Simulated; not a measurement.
AlSiH6O2F: several calculations on one system

Part 1: Relaxation

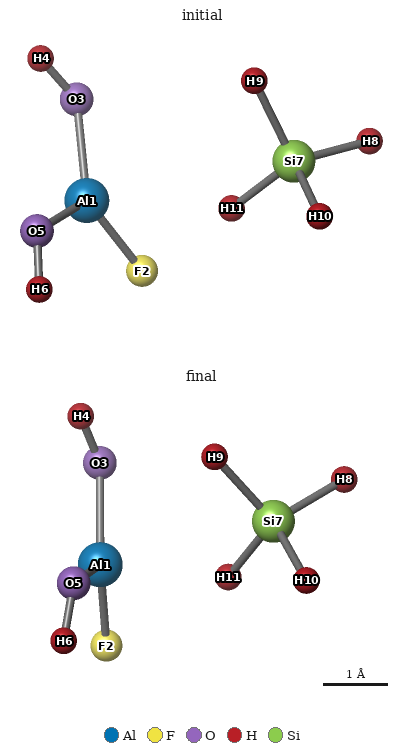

The structure of AlSiH6O2F before (top) and after (bottom) a relaxation, at one scale.

A ball-and-stick model, seen from a free direction.

The run was meant to prepare an end point of a later path (reaction) calculation, from a guessed geometry; whether the relaxed structure still is that end point isn't judged here.

All numbers below come from RKS revPBE-D4/def2-SVP.

Input file:
```yaml
crystal:
  periodic: [false, false, false]
  atoms:
    - { symbol: Al, position_ang: [0.023752, -0.537087, 0.104458] }
    - { symbol: F, position_ang: [-0.252203, -0.742398, 1.756307] }
    - { symbol: O, position_ang: [1.650808, -0.48383, -0.42829] }
    - { symbol: H, position_ang: [1.854619, -0.459439, -1.376738] }
    - { symbol: O, position_ang: [-1.277146, -0.488926, -1.014204] }
    - { symbol: H, position_ang: [-2.196405, -0.586173, -0.717929] }
    - { symbol: Si, position_ang: [0.118003, 2.807712, 1.182379] }
    - { symbol: H, position_ang: [0.975937, 3.34679, 2.290921] }
    - { symbol: H, position_ang: [0.789907, 3.020755, -0.14365] }
    - { symbol: H, position_ang: [-1.224821, 3.481716, 1.184045] }
    - { symbol: H, position_ang: [-0.080451, 1.357078, 1.416502] }
basis:
  gaussian: { orbitals: def2-SVP }
hamiltonian:
  xc: revpbe
  dispersion: d4
relax:
  f_tol: 0.03
  max_steps: 50
```

Launched with:
```bash
dft run input.yaml --threads 4 --pin off --max-ram 5120MiB --backend cpu --events-out ev --progress --plain --runs-dir out
```

Describe what moved and what it gained.

Answer. Over 9 accepted moves (10 points after the start) the energy falls by 0.167 eV. The largest force component goes from 0.53 to 0.025 eV/Å. The line search rejected the trial step at point 9 of the run, counted from 0. H9 moves most after the best rigid fit: 0.68 Å. Largest moves by element: H 0.68 Å, F 0.64 Å, O 0.61 Å, Si 0.32 Å, Al 0.22 Å. Some distances before and after: Al1–Si7 3.515 → 3.066 Å, Al1–H11 2.307 → 2.035 Å, Si7–H11 1.483 → 1.523 Å, Al1–O5 1.716 → 1.726 Å. Bond angles that change, for instance: H8–Si7–H11 108.1° → 105.2°, H10–Si7–H11 108.6° → 105.9°.

Part 2: Relaxation

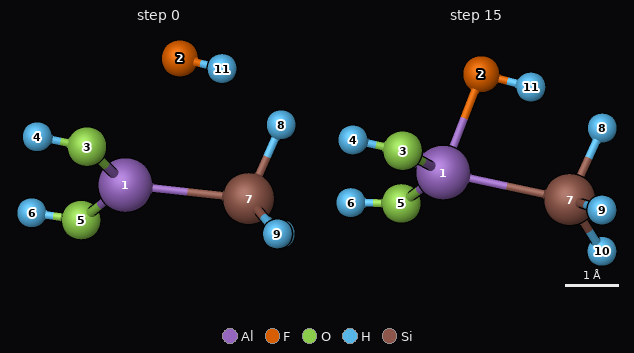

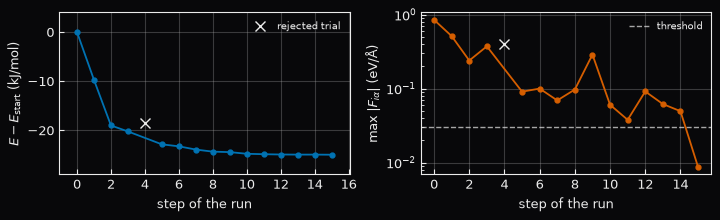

First and last geometry of a relaxation of AlSiH6O2F, with the history of the run. The picture is a ball-and-stick view, seen face on.

The run was meant to prepare an end point of a later path (reaction) calculation, from a guessed geometry; whether the relaxed structure still is that end point isn't judged here.

Computed with RKS revPBE-D4/def2-SVP. Set-up: no spin polarisation; force threshold 0.03 eV/Å; at most 50 steps.

### Did the run converge, and what did it change?

It converged. F2 moves most after the best rigid fit: 0.63 Å. By element the largest moves are F 0.63 Å, H 0.52 Å, O 0.36 Å, Al 0.25 Å, Si 0.08 Å. Some distances before and after: Al1–F2 2.880 → 2.101 Å, Al1–Si7 2.350 → 2.455 Å, F2–H11 0.936 → 0.976 Å, Si7–H8 1.529 → 1.556 Å. New bonds form, among them: Al1–F2 (2.88 → 2.10 Å). Among the angles between lasting bonds that change: Al1–Si7–H8 107.6° → 100.7°, Al1–Si7–H10 114.2° → 119.2°, Al1–Si7–H9 116.5° → 119.1°. Among other motions, groups turn about Al1–Si7 by about 25°. The energy falls by 24.9 kJ/mol in 14 accepted moves (15 points after the start). The largest force component goes from 0.85 to 0.0087 eV/Å. The line search rejected the trial step at point 4 of the run, counted from 0. The run took 9.1 s on 4 threads of AMD EPYC 9R45 96-Core Processor (Zen 5), with other jobs on the host, peak memory 0.17 GiB.

```csv
step,"E − E(0), kJ/mol","largest force component, eV/Å",note
0,0.00,0.8523,
1,-9.72,0.5138,
2,-18.99,0.2399,
3,-20.21,0.3738,
4,-18.40,0.4010,rejected
5,-22.83,0.0909,
6,-23.23,0.1001,
7,-23.90,0.0692,
8,-24.32,0.0972,
9,-24.41,0.2889,
10,-24.75,0.0605,
11,-24.84,0.0378,
12,-24.90,0.0916,
13,-24.92,0.0619,
14,-24.92,0.0495,
15,-24.94,0.0087,
```

Part 3: Path

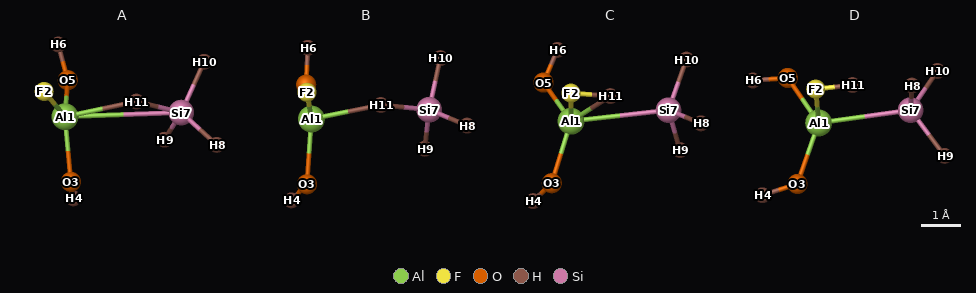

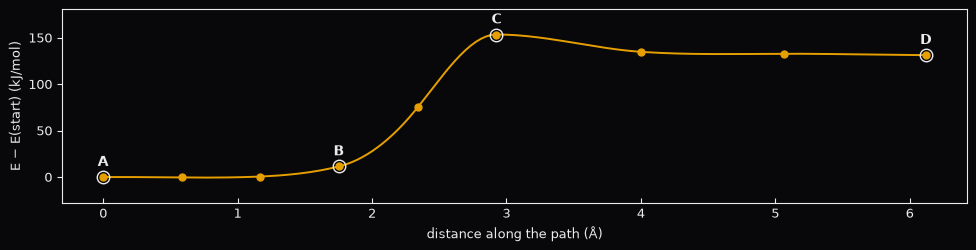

A search for the minimum-energy path of AlSiH6O2F by the nudged elastic band. Images are numbered from 0 (start) to 8 (end). Frames A to D are images 0, 3, 5, 8. The picture is a ball-and-stick view, seen face on.

Method: RKS revPBE-D4/def2-SVP. Settings: 7 movable images; climbing image; force threshold 0.05 eV/Å; iteration limit 60; starting path through a guess of the saddle point.

### Describe the mechanism and the energy profile.

A hydrogen atom shifts from one atom to another. Breaking: Si7–H11 (1.52 → 2.06 at the top → 2.37 Å). Forming: F2–H11 (2.56 → 1.08 at the top → 0.98 Å). Forward barrier 153.5 kJ/mol, backward barrier 22.2 kJ/mol, with image 5 at the top; the reaction energy is +131.3 kJ/mol. Image 1 lies below both ends, at −0.4 kJ/mol, which points to an intermediate minimum that so few images don't resolve. The band is converged.

The run took 88 s on 4 threads of AMD EPYC 9R45 96-Core Processor (Zen 5) (shared host), peak memory 0.17 GiB.
